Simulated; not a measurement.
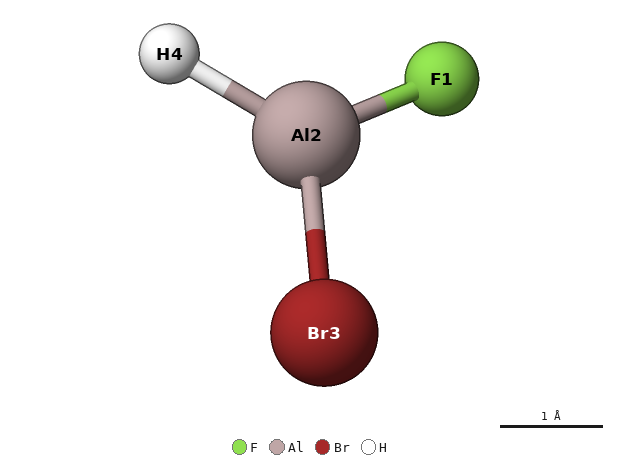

Figure made from data computed with an electronic-structure code.

The atoms are numbered. Geometry: atoms displaced at random (about 0.02 Å) from a stationary point of PBE0-D4.

Estimate the angles F1–Al2–Br3, F1–Al2–H4, Br3–Al2–H4.

```
     angle  degrees
F1–Al2–Br3    118.1
 F1–Al2–H4    120.3
Br3–Al2–H4    121.6
```

Time and hardware: the PBE-D4/def2-TZVPP run behind this (4 atoms in its input) took 1.2 s (wall time) on 2 threads (processor not recorded). The program was a development build.
